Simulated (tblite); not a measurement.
## Geometry relaxation of C$_{6}$H$_{10}$OSi

The run: geometry relaxation of C$_{6}$H$_{10}$OSi, SMILES CCc1coc([SiH3])c1. Method and program: GFN2-xTB geometry optimisation, gas phase (tblite 0.8.0).

It belongs to a series of runs on one base structure; here: constitutional isomer.

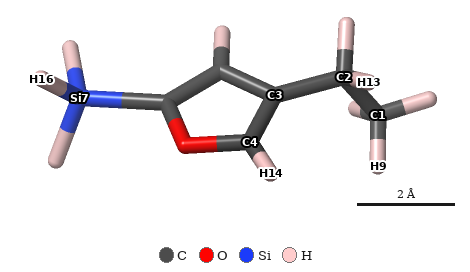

The input geometry (stick view, seen at a tilt; atoms are numbered from 1 in the order of the input). Bond lengths as drawn: C–C 1.38 to 1.51 Å, C–H 1.07 to 1.11 Å, C–O 1.35 to 1.37 Å, C–Si 1.87 Å and H–Si 1.48 to 1.50 Å.

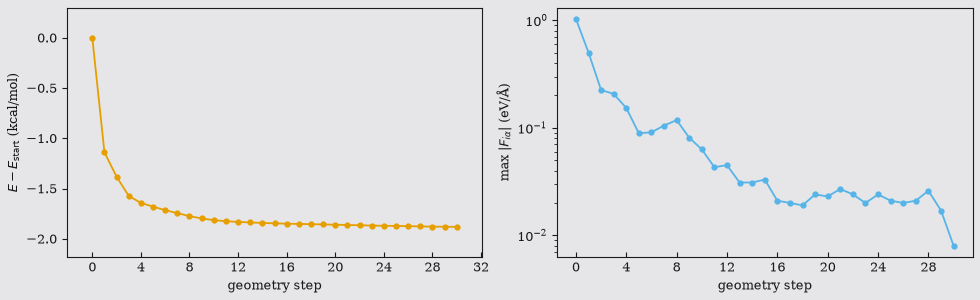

Progress of the relaxation, step by step (steps are counted from 0).

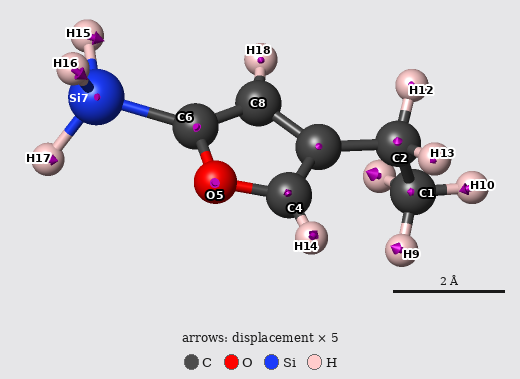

The starting structure with the displacements as pink arrows, magnified 5 times (ball-and-stick view, seen at a tilt). The two geometries are laid on each other by the best rigid fit. After 30 geometry steps the energy has fallen by 1.88 kcal/mol. The largest force component goes from 1 to 0.008 eV/Å. The largest move after the best rigid fit is that of H16, 0.070 Å. By element the largest moves are H 0.070 Å, O 0.034 Å, C 0.032 Å, Si 0.018 Å. Among the contacts that change: Si7–H16 1.496 → 1.465 Å, C3–C4 1.386 → 1.365 Å, C8–H18 1.092 → 1.072 Å, Si7–H15 1.483 → 1.463 Å. Among the angles that change: C3–C4–H14 134.2° → 131.4°, H12–C2–H13 105.6° → 108.3°, H15–Si7–H16 107.9° → 110.5°. (Atoms are counted from 1 in the order of the input.)

The input and output of the run follow.

Input file:
```
{"job": {"kind": "relax", "xc": "GFN2-xTB", "basis": "xTB"}, "charge": 0, "multiplicity": 1}
C     -2.629500    -0.604600    -0.983100
C     -2.069300    -0.147100     0.342800
C     -0.628100     0.257400     0.250000
C     -0.149800     1.532300    -0.006000
O      1.203800     1.522200    -0.018100
C      1.632100     0.237000     0.201800
Si     3.470700    -0.081800     0.222100
C      0.520100    -0.559800     0.381500
H     -2.587300     0.199600    -1.723000
H     -3.689600    -0.898500    -0.860700
H     -2.088200    -1.460400    -1.383700
H     -2.160100    -0.970900     1.081000
H     -2.667100     0.683600     0.750500
H     -0.611600     2.484500    -0.169000
H      3.710300    -1.520300     0.490900
H      4.127300     0.704200     1.312400
H      4.080900     0.263300    -1.082300
H      0.526500    -1.634500     0.574500
```

The first line tells a small driver script what to run in tblite; the rest is the geometry in Å.

Launched with:
```bash
OMP_NUM_THREADS=1 python <driver script> task.json out
```

What the program printed:
```
step      E/eV     max force
  0    -645.74592    1.215
  1    -645.79534    0.520
  2    -645.80588    0.234
  3    -645.81414    0.239
  4    -645.81718    0.163
  5    -645.81877    0.094
  6    -645.82032    0.094
  7    -645.82159    0.116
  8    -645.82286    0.124
  9    -645.82387    0.081
 10    -645.82460    0.065
 11    -645.82507    0.045
 12    -645.82537    0.051
 13    -645.82560    0.041
 14    -645.82581    0.031
 15    -645.82599    0.033
 16    -645.82613    0.026
 17    -645.82624    0.022
 18    -645.82635    0.023
 19    -645.82646    0.025
 20    -645.82658    0.026
 21    -645.82669    0.030
 22    -645.82682    0.026
 23    -645.82694    0.025
 24    -645.82704    0.027
 25    -645.82711    0.023
 26    -645.82720    0.027
 27    -645.82731    0.029
 28    -645.82741    0.031
 29    -645.82746    0.018
 30    -645.82749    0.008
```

Trajectory as extended XYZ (Å, eV, eV/Å), 12 of the 31 frames kept, from step=0 to step=30:
```
18
Properties=species:S:1:pos:R:3:forces:R:3 step=0 energy=-645.74592
C    -2.6295   -0.6046   -0.9831   -0.7460  -0.0940  -0.4770
C    -2.0693   -0.1471    0.3428    0.1720  -0.1910   0.9720
C    -0.6281    0.2574    0.2500   -0.0100   0.8820  -0.1690
C    -0.1498    1.5323   -0.0060    0.5770  -1.0330   0.2780
O     1.2038    1.5222   -0.0181   -0.1450  -0.4370  -0.0490
C     1.6321    0.2370    0.2018   -0.8360   0.3240   0.0430
Si    3.4707   -0.0818    0.2221    0.5660  -0.0650   0.2160
C     0.5201   -0.5598    0.3815    0.2530  -0.3010  -0.0510
H    -2.5873    0.1996   -1.7230    0.0130  -0.1070   0.1210
H    -3.6896   -0.8985   -0.8607    0.5080   0.1310  -0.0920
H    -2.0882   -1.4604   -1.3837    0.0410   0.0520   0.0970
H    -2.1601   -0.9709    1.0810    0.1130   0.2610  -0.3390
H    -2.6671    0.6836    0.7505    0.1980  -0.0940  -0.2620
H    -0.6116    2.4845   -0.1690   -0.1330  -0.0710   0.0190
H     3.7103   -1.5203    0.4909   -0.1550   0.3030  -0.0680
H     4.1273    0.7042    1.3124   -0.2630  -0.2030  -0.3900
H     4.0809    0.2633   -1.0823   -0.1670  -0.0110   0.2490
H     0.5265   -1.6345    0.5745    0.0130   0.6530  -0.0990
18
Properties=species:S:1:pos:R:3:forces:R:3 step=3 energy=-645.81414
C    -2.6402   -0.6052   -0.9880    0.0980   0.0490   0.0680
C    -2.0639   -0.1493    0.3589    0.0050  -0.0270  -0.0980
C    -0.6303    0.2669    0.2497   -0.0100   0.0970  -0.0060
C    -0.1378    1.5199    0.0007    0.1070  -0.2070   0.0550
O     1.2048    1.5100   -0.0224    0.0680   0.0180  -0.0370
C     1.6225    0.2383    0.2053   -0.0050  -0.0550   0.0020
Si    3.4804   -0.0828    0.2295   -0.1650  -0.0180  -0.0470
C     0.5173   -0.5575    0.3764    0.0840   0.0020  -0.0160
H    -2.5873    0.1978   -1.7195    0.0050   0.0220   0.0210
H    -3.6796   -0.8959   -0.8644   -0.0380  -0.0080  -0.0140
H    -2.0877   -1.4569   -1.3787    0.0290   0.0090   0.0420
H    -2.1533   -0.9684    1.0740    0.0790  -0.0530   0.0170
H    -2.6595    0.6824    0.7404    0.0320   0.0680  -0.0480
H    -0.6121    2.4671   -0.1655   -0.0710  -0.0260   0.0160
H     3.7023   -1.5076    0.4880   -0.0840   0.0130  -0.0040
H     4.1156    0.6967    1.2956   -0.0470   0.0400  -0.0320
H     4.0725    0.2635   -1.0700   -0.0750   0.0300   0.0790
H     0.5275   -1.6126    0.5716   -0.0110   0.0450   0.0020
18
Properties=species:S:1:pos:R:3:forces:R:3 step=5 energy=-645.81877
C    -2.6375   -0.6034   -0.9855   -0.0130  -0.0100  -0.0300
C    -2.0626   -0.1499    0.3573    0.0220   0.0120   0.0280
C    -0.6303    0.2680    0.2504    0.0460  -0.0250  -0.0090
C    -0.1324    1.5152    0.0034    0.0300   0.0280  -0.0180
O     1.2092    1.5079   -0.0252    0.0210   0.0130   0.0030
C     1.6232    0.2355    0.2060   -0.0430   0.0200  -0.0410
Si    3.4737   -0.0837    0.2292   -0.0720  -0.0190  -0.0160
C     0.5176   -0.5556    0.3744    0.0430  -0.0510   0.0220
H    -2.5869    0.1989   -1.7178    0.0190   0.0270   0.0150
H    -3.6792   -0.8957   -0.8659    0.0200   0.0100  -0.0010
H    -2.0861   -1.4554   -1.3754    0.0420  -0.0060   0.0200
H    -2.1476   -0.9706    1.0735    0.0530   0.0010  -0.0060
H    -2.6560    0.6853    0.7357    0.0220   0.0360  -0.0160
H    -0.6143    2.4586   -0.1633   -0.0400   0.0060   0.0120
H     3.6960   -1.5044    0.4872   -0.0700  -0.0620   0.0100
H     4.1103    0.6971    1.2900   -0.0300   0.0630   0.0140
H     4.0668    0.2652   -1.0636   -0.0420   0.0450  -0.0090
H     0.5273   -1.6068    0.5713   -0.0100  -0.0890   0.0230
18
Properties=species:S:1:pos:R:3:forces:R:3 step=8 energy=-645.82286
C    -2.6346   -0.6025   -0.9856    0.0330   0.0070   0.0160
C    -2.0579   -0.1483    0.3579    0.0290   0.0160  -0.0080
C    -0.6243    0.2663    0.2497   -0.0340  -0.0200  -0.0040
C    -0.1269    1.5141    0.0031   -0.0650   0.0210  -0.0170
O     1.2141    1.5079   -0.0274   -0.0600  -0.0250   0.0000
C     1.6208    0.2345    0.2013    0.0260  -0.0290   0.0000
Si    3.4627   -0.0870    0.2288    0.1180  -0.0080   0.0380
C     0.5205   -0.5607    0.3753   -0.0330  -0.0160  -0.0050
H    -2.5836    0.2032   -1.7144    0.0260  -0.0050   0.0020
H    -3.6765   -0.8944   -0.8673    0.0280   0.0030   0.0050
H    -2.0789   -1.4546   -1.3702    0.0150   0.0130  -0.0110
H    -2.1357   -0.9716    1.0726    0.0000   0.0440   0.0020
H    -2.6493    0.6920    0.7299    0.0310  -0.0180   0.0210
H    -0.6210    2.4523   -0.1597    0.0090   0.0150   0.0050
H     3.6799   -1.5098    0.4879   -0.0580  -0.0220   0.0040
H     4.1001    0.7053    1.2857   -0.0530   0.0080  -0.0160
H     4.0556    0.2732   -1.0600   -0.0260   0.0250  -0.0330
H     0.5264   -1.6135    0.5741    0.0130  -0.0080   0.0030
18
Properties=species:S:1:pos:R:3:forces:R:3 step=11 energy=-645.82507
C    -2.6295   -0.6013   -0.9846    0.0170   0.0050  -0.0010
C    -2.0535   -0.1465    0.3576   -0.0290  -0.0170   0.0020
C    -0.6228    0.2639    0.2485   -0.0010   0.0010  -0.0010
C    -0.1298    1.5131    0.0013    0.0070  -0.0430   0.0030
O     1.2114    1.5049   -0.0288    0.0100  -0.0210  -0.0130
C     1.6210    0.2310    0.1986   -0.0050  -0.0120   0.0180
Si    3.4657   -0.0900    0.2305   -0.0300   0.0020  -0.0330
C     0.5204   -0.5651    0.3751    0.0090   0.0250  -0.0220
H    -2.5782    0.2053   -1.7124    0.0250  -0.0070  -0.0080
H    -3.6712   -0.8933   -0.8673    0.0210  -0.0030   0.0040
H    -2.0725   -1.4528   -1.3687    0.0120   0.0120  -0.0150
H    -2.1291   -0.9675    1.0730   -0.0290   0.0020   0.0320
H    -2.6422    0.6945    0.7295    0.0030   0.0010   0.0280
H    -0.6245    2.4517   -0.1573    0.0160   0.0040  -0.0010
H     3.6639   -1.5162    0.4889   -0.0200   0.0030   0.0020
H     4.0891    0.7124    1.2833   -0.0050   0.0130   0.0290
H     4.0461    0.2808   -1.0619   -0.0050  -0.0030  -0.0130
H     0.5271   -1.6187    0.5761    0.0040   0.0380  -0.0100
18
Properties=species:S:1:pos:R:3:forces:R:3 step=14 energy=-645.82581
C    -2.6262   -0.6007   -0.9846   -0.0010  -0.0050  -0.0030
C    -2.0543   -0.1473    0.3587    0.0090   0.0050   0.0260
C    -0.6236    0.2625    0.2483    0.0050  -0.0020   0.0080
C    -0.1301    1.5104    0.0006    0.0150   0.0250  -0.0080
O     1.2112    1.5021   -0.0307    0.0070   0.0220  -0.0040
C     1.6211    0.2293    0.1993   -0.0110   0.0180  -0.0190
Si    3.4649   -0.0902    0.2285   -0.0090   0.0140   0.0090
C     0.5202   -0.5650    0.3728   -0.0050  -0.0120   0.0080
H    -2.5733    0.2052   -1.7128    0.0160   0.0070   0.0000
H    -3.6671   -0.8934   -0.8671   -0.0020  -0.0070  -0.0130
H    -2.0688   -1.4509   -1.3702    0.0190  -0.0010  -0.0020
H    -2.1312   -0.9660    1.0769   -0.0250  -0.0100   0.0130
H    -2.6398    0.6951    0.7328   -0.0110   0.0010   0.0070
H    -0.6229    2.4509   -0.1565    0.0160  -0.0130  -0.0020
H     3.6563   -1.5174    0.4893   -0.0060   0.0140  -0.0040
H     4.0843    0.7152    1.2851   -0.0150  -0.0160  -0.0080
H     4.0427    0.2827   -1.0644    0.0000  -0.0080  -0.0070
H     0.5279   -1.6164    0.5755   -0.0010  -0.0310   0.0000
18
Properties=species:S:1:pos:R:3:forces:R:3 step=16 energy=-645.82613
C    -2.6243   -0.6005   -0.9846    0.0090   0.0010   0.0130
C    -2.0544   -0.1476    0.3609    0.0060   0.0060   0.0030
C    -0.6233    0.2620    0.2488    0.0000   0.0060   0.0170
C    -0.1291    1.5099   -0.0002   -0.0100   0.0090   0.0030
O     1.2118    1.5022   -0.0321   -0.0090   0.0030  -0.0020
C     1.6203    0.2296    0.1982    0.0040  -0.0050  -0.0190
Si    3.4631   -0.0893    0.2277    0.0160   0.0040   0.0050
C     0.5201   -0.5657    0.3723    0.0000  -0.0040   0.0110
H    -2.5696    0.2057   -1.7129    0.0070   0.0010   0.0150
H    -3.6652   -0.8940   -0.8680    0.0010  -0.0040  -0.0210
H    -2.0654   -1.4499   -1.3710    0.0110   0.0050   0.0120
H    -2.1340   -0.9660    1.0799   -0.0100   0.0030  -0.0080
H    -2.6394    0.6956    0.7350   -0.0080  -0.0070  -0.0050
H    -0.6212    2.4500   -0.1563   -0.0020   0.0110  -0.0070
H     3.6518   -1.5171    0.4893   -0.0010   0.0180  -0.0060
H     4.0809    0.7158    1.2856   -0.0120  -0.0180  -0.0140
H     4.0409    0.2831   -1.0661   -0.0010  -0.0110   0.0060
H     0.5282   -1.6174    0.5752    0.0010  -0.0170  -0.0020
18
Properties=species:S:1:pos:R:3:forces:R:3 step=19 energy=-645.82646
C    -2.6213   -0.6003   -0.9834    0.0060   0.0020  -0.0020
C    -2.0543   -0.1473    0.3635   -0.0120  -0.0030  -0.0050
C    -0.6231    0.2622    0.2518   -0.0060   0.0010   0.0130
C    -0.1294    1.5101   -0.0003   -0.0100  -0.0110   0.0160
O     1.2114    1.5022   -0.0340   -0.0070  -0.0170  -0.0100
C     1.6198    0.2292    0.1947   -0.0020  -0.0090  -0.0010
Si    3.4623   -0.0882    0.2266   -0.0130  -0.0080  -0.0190
C     0.5202   -0.5667    0.3732    0.0000   0.0060   0.0010
H    -2.5647    0.2064   -1.7109    0.0040   0.0060   0.0120
H    -3.6627   -0.8951   -0.8718    0.0120   0.0000  -0.0110
H    -2.0604   -1.4483   -1.3701    0.0110   0.0020   0.0180
H    -2.1383   -0.9657    1.0820    0.0090   0.0020  -0.0050
H    -2.6404    0.6953    0.7365   -0.0070   0.0030  -0.0080
H    -0.6199    2.4508   -0.1572   -0.0120   0.0080  -0.0040
H     3.6476   -1.5147    0.4885    0.0090  -0.0120  -0.0010
H     4.0764    0.7144    1.2853    0.0100   0.0090   0.0140
H     4.0393    0.2819   -1.0672    0.0100  -0.0030  -0.0050
H     0.5287   -1.6198    0.5744    0.0000   0.0240  -0.0050
18
Properties=species:S:1:pos:R:3:forces:R:3 step=22 energy=-645.82682
C    -2.6169   -0.5998   -0.9822    0.0010   0.0000  -0.0110
C    -2.0557   -0.1471    0.3662   -0.0060   0.0030   0.0130
C    -0.6243    0.2624    0.2573   -0.0130   0.0020  -0.0060
C    -0.1314    1.5099    0.0020    0.0040   0.0100  -0.0010
O     1.2094    1.5002   -0.0378   -0.0040   0.0150  -0.0070
C     1.6186    0.2276    0.1904   -0.0140   0.0130   0.0030
Si    3.4606   -0.0879    0.2235    0.0030  -0.0050   0.0090
C     0.5194   -0.5667    0.3744   -0.0190   0.0040  -0.0040
H    -2.5584    0.2085   -1.7069    0.0100   0.0130  -0.0120
H    -3.6582   -0.8966   -0.8782    0.0020  -0.0020   0.0040
H    -2.0527   -1.4463   -1.3659    0.0170  -0.0060   0.0020
H    -2.1417   -0.9654    1.0836    0.0080  -0.0100   0.0120
H    -2.6430    0.6955    0.7368   -0.0100   0.0090   0.0000
H    -0.6202    2.4519   -0.1586   -0.0050  -0.0240   0.0100
H     3.6446   -1.5138    0.4874    0.0120  -0.0230  -0.0010
H     4.0726    0.7134    1.2860    0.0030   0.0010  -0.0060
H     4.0394    0.2799   -1.0693    0.0150   0.0040  -0.0130
H     0.5291   -1.6194    0.5730   -0.0060  -0.0040   0.0080
18
Properties=species:S:1:pos:R:3:forces:R:3 step=25 energy=-645.82711
C    -2.6126   -0.5992   -0.9823    0.0060   0.0020   0.0060
C    -2.0579   -0.1466    0.3695    0.0020   0.0030  -0.0010
C    -0.6266    0.2633    0.2612    0.0030   0.0030  -0.0070
C    -0.1331    1.5100    0.0038   -0.0050   0.0000  -0.0140
O     1.2073    1.5000   -0.0417   -0.0010   0.0050   0.0090
C     1.6162    0.2274    0.1870    0.0060   0.0010   0.0010
Si    3.4592   -0.0888    0.2214    0.0040  -0.0090  -0.0010
C     0.5169   -0.5662    0.3750    0.0050   0.0000  -0.0020
H    -2.5517    0.2116   -1.7048    0.0100  -0.0120  -0.0070
H    -3.6538   -0.8980   -0.8832    0.0040  -0.0010   0.0000
H    -2.0438   -1.4450   -1.3619    0.0050   0.0110  -0.0070
H    -2.1432   -0.9660    1.0863   -0.0030   0.0080   0.0050
H    -2.6465    0.6966    0.7369   -0.0070  -0.0060   0.0080
H    -0.6221    2.4506   -0.1585   -0.0180   0.0060   0.0100
H     3.6436   -1.5160    0.4863    0.0070   0.0040  -0.0060
H     4.0697    0.7130    1.2857   -0.0040  -0.0090  -0.0210
H     4.0412    0.2787   -1.0721    0.0000  -0.0040   0.0160
H     0.5285   -1.6191    0.5730   -0.0120  -0.0010   0.0110
18
Properties=species:S:1:pos:R:3:forces:R:3 step=27 energy=-645.82731
C    -2.6096   -0.5986   -0.9820    0.0040  -0.0010   0.0060
C    -2.0591   -0.1460    0.3717    0.0040  -0.0010  -0.0110
C    -0.6279    0.2640    0.2625    0.0110  -0.0010   0.0020
C    -0.1344    1.5103    0.0034   -0.0070  -0.0080  -0.0030
O     1.2059    1.5007   -0.0432    0.0010  -0.0140   0.0070
C     1.6151    0.2278    0.1853    0.0060  -0.0070   0.0050
Si    3.4587   -0.0904    0.2201   -0.0210  -0.0070  -0.0180
C     0.5156   -0.5658    0.3751    0.0150   0.0000   0.0010
H    -2.5467    0.2124   -1.7046    0.0040  -0.0180   0.0040
H    -3.6508   -0.8989   -0.8859    0.0090   0.0000  -0.0050
H    -2.0379   -1.4433   -1.3603   -0.0020   0.0120  -0.0040
H    -2.1443   -0.9658    1.0887   -0.0040   0.0180  -0.0060
H    -2.6495    0.6968    0.7378    0.0010  -0.0110   0.0070
H    -0.6251    2.4500   -0.1573   -0.0170   0.0200   0.0050
H     3.6441   -1.5174    0.4850    0.0030   0.0050  -0.0060
H     4.0678    0.7119    1.2833    0.0050   0.0010  -0.0040
H     4.0426    0.2777   -1.0724   -0.0030  -0.0060   0.0160
H     0.5267   -1.6191    0.5743   -0.0100   0.0190   0.0060
18
Properties=species:S:1:pos:R:3:forces:R:3 step=30 energy=-645.82749
C    -2.6059   -0.5982   -0.9814    0.0020  -0.0040  -0.0040
C    -2.0599   -0.1453    0.3734    0.0040   0.0000  -0.0030
C    -0.6288    0.2647    0.2646   -0.0010   0.0030   0.0030
C    -0.1363    1.5107    0.0030    0.0020   0.0040   0.0070
O     1.2043    1.5006   -0.0446   -0.0010   0.0010  -0.0020
C     1.6139    0.2277    0.1836   -0.0060   0.0020   0.0030
Si    3.4567   -0.0924    0.2177   -0.0060   0.0020   0.0000
C     0.5147   -0.5653    0.3754   -0.0050   0.0020   0.0050
H    -2.5407    0.2122   -1.7040   -0.0020  -0.0010  -0.0010
H    -3.6467   -0.9001   -0.8896    0.0010  -0.0020  -0.0030
H    -2.0311   -1.4407   -1.3587    0.0020  -0.0060  -0.0020
H    -2.1460   -0.9642    1.0908   -0.0010   0.0030  -0.0030
H    -2.6525    0.6961    0.7393    0.0080  -0.0020   0.0000
H    -0.6293    2.4503   -0.1555    0.0050   0.0010   0.0040
H     3.6446   -1.5186    0.4830   -0.0020  -0.0030  -0.0050
H     4.0659    0.7106    1.2803    0.0040   0.0000   0.0000
H     4.0440    0.2761   -1.0719   -0.0010  -0.0020  -0.0060
H     0.5242   -1.6178    0.5762   -0.0030   0.0020   0.0060
```

Summary:

```tsv
quantity	value
outcome	converged
total energy	−645.8275 eV
hardware	1 CPU thread, shared host
peak memory	0.18 GiB
```

Time and hardware: the GFN2-xTB geometry optimisation behind this (18 atoms in its input) took 0.18 s (wall time) on one thread of Arm Neoverse V2. The machine was shared with other jobs.
